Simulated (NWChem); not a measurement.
# C3H6O2 (ethyl formate) at PBE/6-311++G(2d,2p)

What is the electronic atomisation energy of C3H6O2 (ethyl formate) at PBE/6-311++G(2d,2p)? 

Program for the calculation: NWChem 7.3.0.

### Step 1. The molecule

C3H6O2 has 11 atoms, charge 0, and is taken as a singlet. As SMILES, `CCOC=O`. The shape is that of a PBE0-D4/def2-TZVP optimisation.

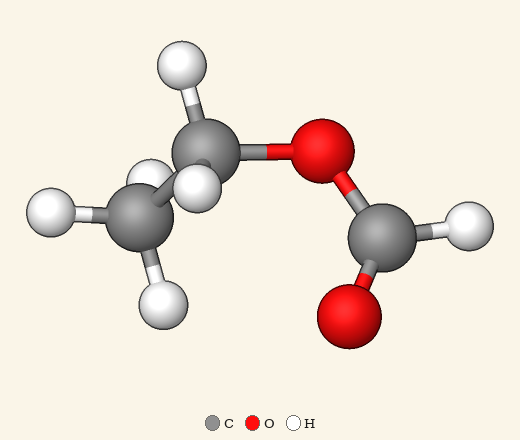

The structure, seen from a chosen angle (carbon grey, oxygen red, hydrogen white).

### Step 2. A single-point energy at PBE/6-311++G(2d,2p) (run 1)

work.nw

```
start work
title "C3H6O2"
memory stack 880 mb heap 220 mb global 1100 mb
charge 0
geometry units angstroms noautosym nocenter noautoz
  C    -0.299500   -0.524900    1.232400
  C     0.160800    0.664100    0.426200
  O    -0.490700    0.711500   -0.855000
  C     0.057300   -0.014800   -1.824100
  O     1.038300   -0.694200   -1.733000
  H     0.156600   -0.494600    2.224600
  H    -0.004700   -1.457900    0.750600
  H    -1.384300   -0.515300    1.354300
  H     1.240500    0.642300    0.270000
  H    -0.114700    1.603600    0.905800
  H    -0.534200    0.107100   -2.743600
end
basis spherical bse
  * library "6-311++G(2d,2p)"
end
dft
  xc xpbe96 cpbe96
  grid fine
  convergence energy 1e-08
  iterations 100
  mulliken
  print low
end
task dft
```

On the command line:

```console
$ nwchem work.nw > work.out
```

Standard output:

```text
Northwest Computational Chemistry Package (NWChem) 7.3.0
             --------------------------------------------------------

           Job information
           ---------------

    nwchem branch   = 7.3.0
    use scalapack   = T
    input           = work.nw
    prefix          = work.
    data base       = ./work.db
    status          = startup
    nproc           =        1

           Memory information
           ------------------

[... 5 lines left out ...]
    hardfail = no
[... 38 lines left out ...]
            Nuclear Dipole moment (a.u.)
[... 115 lines left out ...]
         Total DFT energy =     -268.154913160226
[... 1 line left out ...]
           Coulomb energy =      309.983664635192
[... 1 line left out ...]
 Nuclear repulsion energy =      181.403771085708
[... 17 lines left out ...]
     -------------------------------------------
      Total Density - Lowdin Population Analysis
     -------------------------------------------

    Atom       Charge   Shell Charges
 -----------   ------   -------------------------------------------------------
    1 C    6     5.95   1.04  0.92  0.63  0.40  1.40  0.24  0.88  0.05  0.14  0.01  0.24
    2 C    6     6.04   1.04  0.92  0.61  0.41  1.36  0.22  0.78  0.06  0.14  0.02  0.49
    3 O    8     7.86   1.03  0.95  0.97  0.76  1.95  0.42  1.25  0.10  0.31  0.00  0.10
[... 7 lines of this table left out ...]
   11 H    1     0.97   0.26  0.39  0.15  0.03  0.02  0.12

 Task  times  cpu:      120.3s     wall:      120.3s
 Total times  cpu:      120.4s     wall:      120.4s
```

Run time: 2 min. Hardware: 1 thread of AMD EPYC 7R43 (Zen 3), shared host; peak memory 0.12 GiB.

### Step 3. The C atom at the same level (run 2)

run.nw

```
start run
memory 2200 mb

geometry noautosym nocenter noautoz
   C      0.000000     0.000000     0.000000
end

basis spherical bse
   C library "6-311++G(2d,2p)"
end

dft
   xc xpbe96 cpbe96
   mult 3
   grid fine
   convergence energy 1e-08
   maxiter 100
   mulliken
   print low
end

task dft energy
```

Run the same way, it converges to -37.79391 Eh (log not shown).

Run 3 isn't shown in full; the table further down has it.

### Step 4. The O atom, same level (run 4)

o.xyz

```xyz
1

O      0.000000     0.000000     0.000000
```

o.nw

```
start o
memory total 2200 mb

geometry units angstrom noautosym nocenter noautoz
 load o.xyz
end

basis "ao basis" spherical bse
 O library "6-311++G(2d,2p)"
end

dft
 xc xpbe96 cpbe96
 mult 3
 grid fine
 convergence energy 1e-08
 iterations 100
 mulliken
 print low
end

task dft energy
```

Run the same way, it converges to -75.00356 Eh (log not shown).

### Step 5. Overview of the runs

| run | level | partner | energy (Eh) | wall time |
| --- | --- | --- | --- | --- |
| 1 | PBE/6-311++G(2d,2p) | base | -268.154913 | 2 min |
| 2 | UPBE/6-311++G(2d,2p) | atoms | -37.793911 | 1.1 s |
| 3 | UPBE/6-311++G(2d,2p) | atoms | -0.499813 | 0.76 s |
| 4 | UPBE/6-311++G(2d,2p) | atoms | -75.003558 | 1.1 s |

### Step 6. Outcome

Level: PBE/6-311++G(2d,2p).

```
                     quantity         value
         O atom: total energy  -75.00356 Eh
                 O atom: ⟨S²⟩         2.003
electronic atomisation energy     48.088 eV
```

In words: Taking the molecule apart into free atoms costs 48.09 eV (4640 kJ/mol), before zero-point energy and without spin-orbit coupling. All runs together took 2.1 min, the longest 2 min.
